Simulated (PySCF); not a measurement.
**Run report: Sb, atomic calculation**

Sb, configuration 1s2 2s2 2p6 3s2 3p6 3d10 4s2 4p6 4d10 5s2 5p3, multiplicity 4. Computed at this level: unrestricted HSE06, aug-cc-pVTZ-PP with ECP28, scalar-relativistic core potential (PySCF).

## Input file
```python
from pyscf import gto, scf, dft, mp, cc
mol = gto.M(atom="Sb 0 0 0", charge=0, spin=3, symmetry="D2h",
            basis="aug-cc-pVTZ-PP",
            ecp="aug-cc-pVTZ-PP")
mf = dft.UKS(mol, xc="HSE06")
mf.irrep_nelec = {'Ag': (4, 4), 'B1g': (1, 1), 'B2g': (1, 1), 'B3g': (1, 1), 'B1u': (2, 1), 'B2u': (2, 1), 'B3u': (2, 1)}
mf.kernel()
```

The script is an equivalent of what the driver set up; the driver started from orbitals of its own, so the log can be shorter than this script's would be, and it computed the properties (radii, ⟨L²⟩, response) afterwards. It held the occupations shell by shell, which the script's counts by irreducible representation don't always enforce.

Hardware: 1 CPU thread, shared host.

## Log (extracts)
```
damping factor = 0
level_shift factor = 0
DIIS = <class 'pyscf.scf.diis.CDIIS'>
diis_start_cycle = 1
diis_space = 10
diis_damp = 0
SCF conv_tol = 1e-09
SCF conv_tol_grad = None
number electrons alpha = 13  beta = 10
XC functionals = HSE06
    J. Heyd, G. E. Scuseria, and M. Ernzerhof.,  J. Chem. Phys. 118, 8207 (2003)
    J. Heyd, G. E. Scuseria, and M. Ernzerhof.,  J. Chem. Phys. 124, 219906 (2006)
    A. V. Krukau, O. A. Vydrov, A. F. Izmaylov, and G. E. Scuseria.,  J. Chem. Phys. 125, 224106 (2006)
cycle= 1 E= -240.220063463696  delta_E= -0.00442  |g|= 0.0178  |ddm|= 0.329
cycle= 2 E= -240.22013920025  delta_E= -7.57e-05  |g|= 0.00748  |ddm|= 0.0593
cycle= 3 E= -240.220151709959  delta_E= -1.25e-05  |g|= 0.0013  |ddm|= 0.0115
cycle= 4 E= -240.220152383137  delta_E= -6.73e-07  |g|= 9.33e-05  |ddm|= 0.00338
cycle= 5 E= -240.220152388736  delta_E= -5.6e-09  |g|= 1.84e-06  |ddm|= 0.000371
cycle= 6 E= -240.220152388739  delta_E= -2.47e-12  |g|= 9.93e-08  |ddm|= 7.56e-06
converged SCF energy = -240.220152388739  <S^2> = 3.7510163  2S+1 = 4.0005081
```

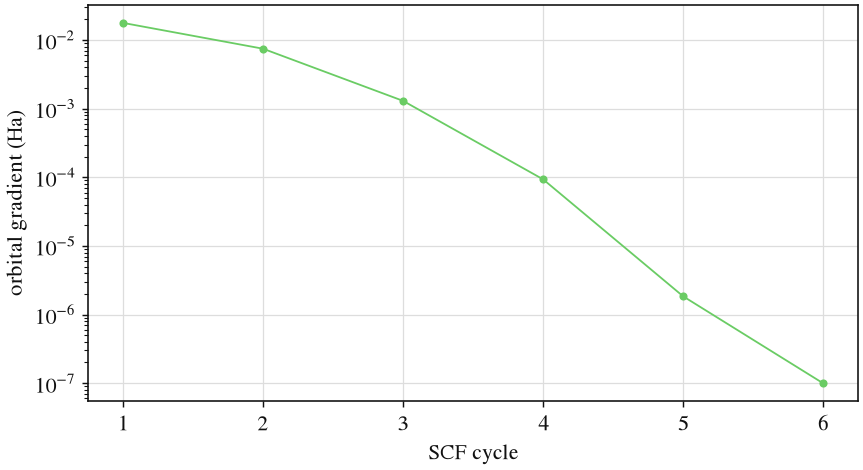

**Figure 1.** Convergence: orbital gradient against the SCF cycle. The residual falls at every step. It goes from 0.018 to 9.9×10⁻⁸ in 6 steps.

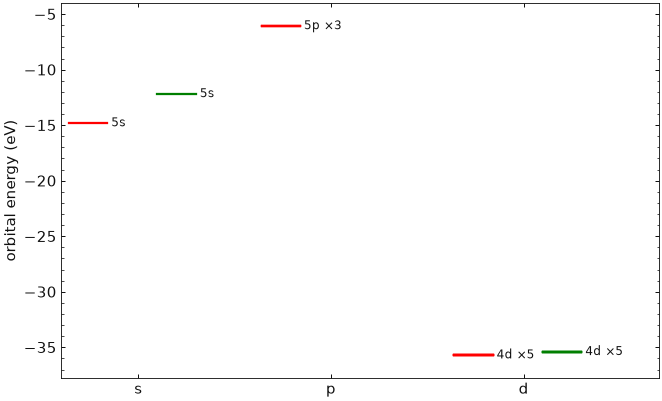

**Figure 2.** Orbital energies of the mean field, from the top down to −35.7 eV, by angular momentum, α spin at the left of each column and β at the right; ×n counts the orbitals under one label. The highest filled orbital is 5p α at −6.10 eV, the lowest empty one p β at −3.05 eV.

## Results in brief

- outcome: converged
- total energy (valence electrons, under a core potential): −240.220152 hartree
- ⟨S²⟩: 3.751
- SCF iterations: 6
- CPU time: 2 s (integrals apart)
